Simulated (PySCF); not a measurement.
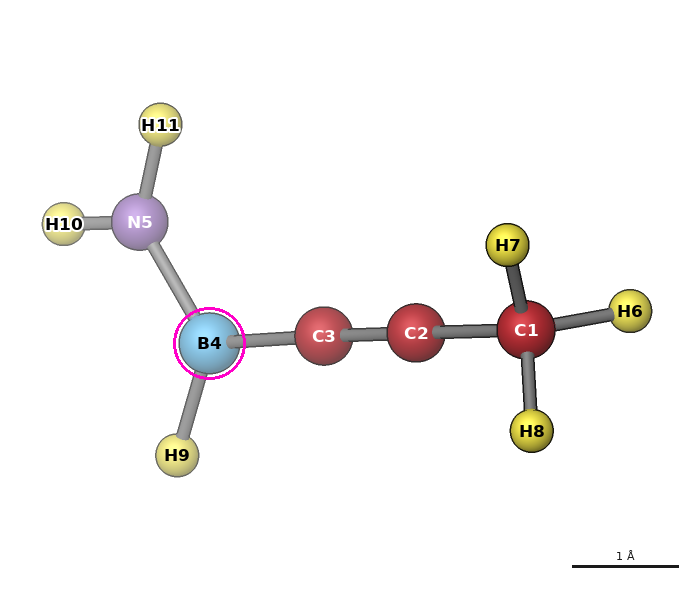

Orthographic view. Depth is shown by fading: the farther an atom, the more it takes the colour of the background. The computed structure is the end point of a PBE0-D3(BJ)/def2-SVP optimisation. No frequency run is at hand to confirm it as a minimum.

Which atoms are bonded to the circled atom?

Answer. The circled atom is B4; it is bonded to C3, N5, H9.

Which atom is farthest from the viewer?

Answer. H10, 2.4 Å behind the mean position.

Of C3 and B4, which is nearer the viewer?

Answer. C3; the bond to B4 points away from the viewer, so it looks shorter than its 1.53 Å.

What is the shortest path along bonds from the circled atom to H7?

Answer. B4–C3–C2–C1–H7, 4 bonds; through space the two are 4.73 Å apart.

Run time: the PBE0-D3(BJ)/def2-SVP geometry optimisation behind this (11 atoms in its input) took 15 s of wall time on one thread of Arm Neoverse V2, with a peak memory of 0.39 GiB. The host was shared, so the time is rough.
